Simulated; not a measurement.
# How the atoms sit in BiCl₃

BiCl₃ (space group Cmcm, No. 63), with a = 7.669 Å, b = 8.067 Å and c = 10.884 Å. Cell and atoms were relaxed with PBE.

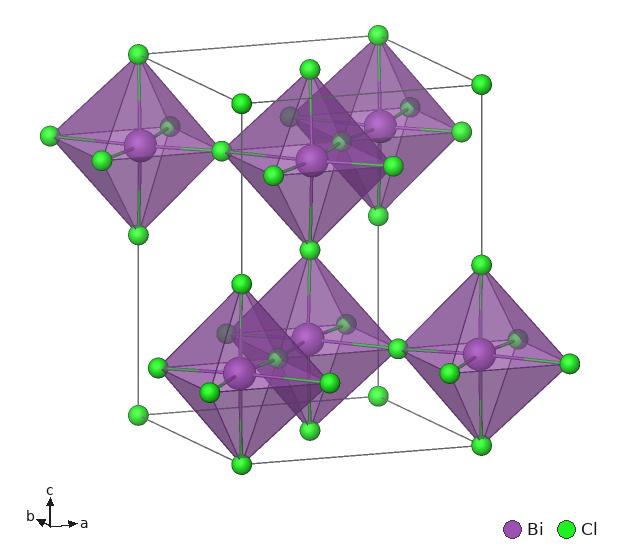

The Bi atoms sit inside the shaded polyhedra. Thin lines mark the conventional cell. Atoms beyond the cell are drawn where they complete the neighbours of those inside.

Each Bi has six Cl neighbours, four at 2.54–2.73 Å and two at 3.04 Å, at the corners of a distorted octahedron. The BiCl₆ octahedra share corners with one another. Each Cl is bound to two Bi. Taken together, the bonds run through the whole crystal in three dimensions.

The conventional cell holds 4 formula units in 673.3 Å³, which makes a density of 3.11 g/cm³. The structure was constructed for the calculation and doesn't come from an experiment.

Measured cost: 2.2 min on 4 threads of Arm Neoverse V2, shared host (cell relaxation, PBE, BiCl3, 8 atoms, k-mesh 6×6×4, cutoff 420 eV).
